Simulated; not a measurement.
```yaml
atoms:
  - { symbol: Al, position_ang: [-2.4874, -0.9023, 0.0653] }
  - { symbol: C, position_ang: [-0.4987, -1.0829, 0.2525] }
  - { symbol: C, position_ang: [0.2211, 0.2681, 0.4782] }
  - { symbol: Si, position_ang: [2.0856, 0.1306, -0.0111] }
  - { symbol: B, position_ang: [-0.3126, 1.5388, -0.1980] }
  - { symbol: Br, position_ang: [-1.9248, 1.4022, -1.3150] }
  - { symbol: H, position_ang: [-3.3090, -0.2452, 1.2829] }
  - { symbol: H, position_ang: [-3.2557, -1.7747, -1.0443] }
  - { symbol: H, position_ang: [-0.1418, -1.5492, -0.6953] }
  - { symbol: H, position_ang: [-0.2221, -1.8046, 1.0519] }
  - { symbol: H, position_ang: [0.3234, 0.5428, 1.5595] }
  - { symbol: H, position_ang: [2.1989, -0.1280, -1.4887] }
  - { symbol: H, position_ang: [2.8627, 1.3728, 0.3355] }
  - { symbol: H, position_ang: [2.6645, -1.0411, 0.7329] }
  - { symbol: H, position_ang: [0.1481, 2.6577, -0.1379] }
```

Method: UKS PBE/def2-SVP.

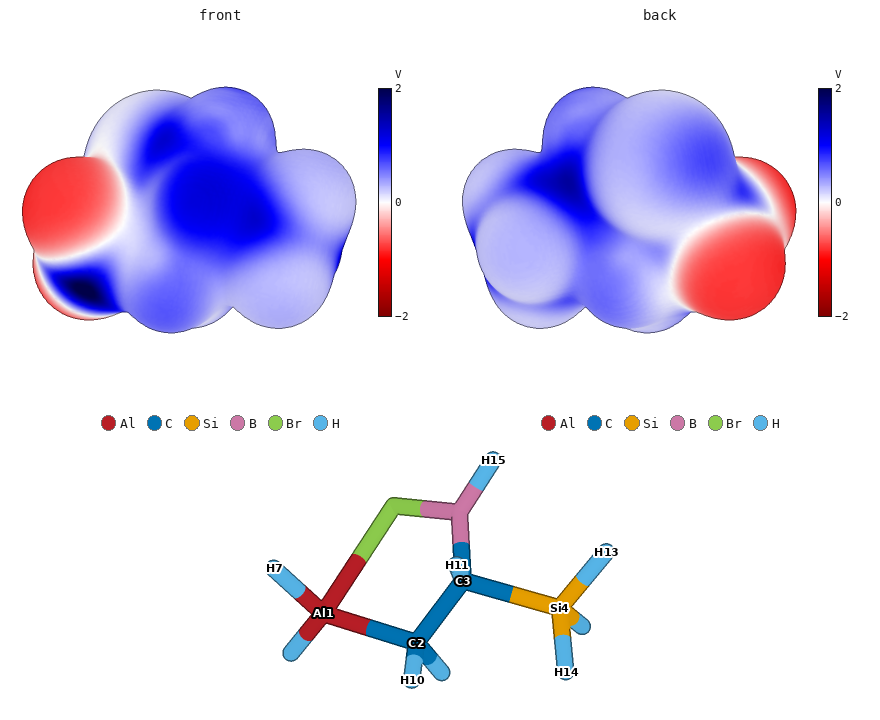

C2H9AlBBrSi. The molecular electrostatic potential painted on the density surface at 0.002 e/bohr³, seen from the front and from behind; red is negative and blue positive. The bare structure is drawn below in the same view.

### Describe the electrostatic potential map.

The most negative region (about −0.8 V, or −18 kcal/mol for a unit charge) lies over H7 and H8, the most positive (about +1.8 V, or +42 kcal/mol for a unit charge) over Al1.

Run time: the PBE/def2-SVP relaxation behind this (15 atoms in its input) took 4.5 min on 4 threads of Arm Neoverse N1. The command was `dft run input.yaml --threads 4 --pin off --max-ram 5120MiB --backend cpu --events-out ev --progress --plain --runs-dir out`. The host was shared, so the time is rough. The program was a development build.
